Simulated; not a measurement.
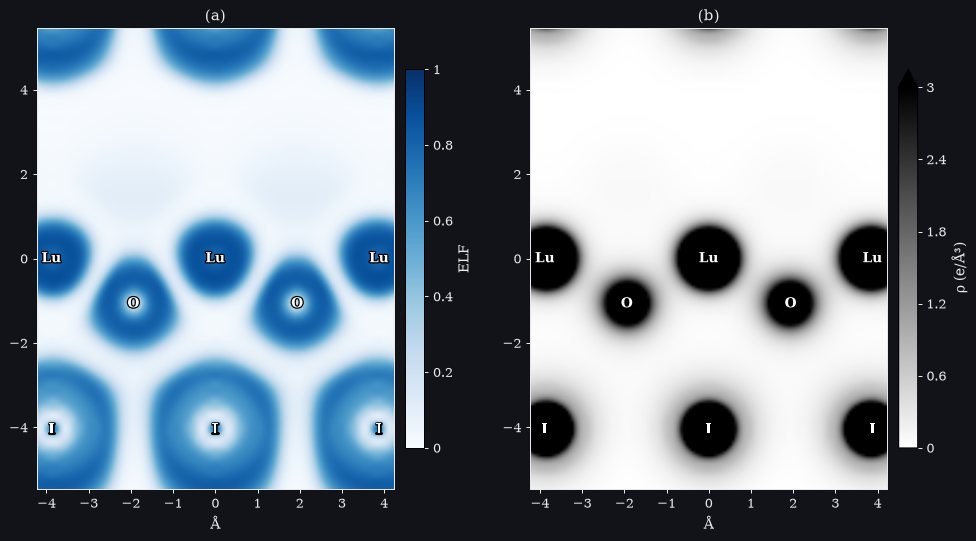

Figure. LuIO. (a) electron localisation function; (b) valence pseudo-density on the (010) plane of the conventional cell.

Space group P4/nmm; a generated structure, not necessarily the stable one; built by placing these elements on a known structure type.

These are results of DFT PBE, scalar-relativistic, plane waves, PAW, not measurements.

Core electrons are frozen (PAW), and the valence fields are smoothed inside the atomic spheres.

Read the bonding off the picture.

Answer. Atoms in the plane: Lu, O and I.
Lu–O (2.22 Å): ρ is about 0.51 e/Å³ halfway; the ELF peaks at about 0.85 in the valence shell of O, 0.6 Å from its nucleus, and drops to about 0.15 between the two atoms (no localised pair shows between them).
The density dies away to nearly zero in the voids.
The features right at Lu lie inside the PAW spheres, where the map follows smoothed inner orbitals and isn't to be read closely.

Metal or insulator at this level of theory?

Answer. It is gapped, with a Kohn–Sham gap of 3.3 eV on the k-point mesh (the band edges may lie off the mesh, which would make the gap smaller).

Cost: the PBE cell relaxation behind this (6 atoms in its input) needed 49 s on 8 threads of Arm Neoverse V1, with a peak memory of 0.83 GiB. The command was `dft run input.yaml --threads 8 --pin off --max-ram 14336MiB --backend cpu --events-out ev --progress --plain --runs-dir out`. The host was shared, so the time is rough. The program was a development build.
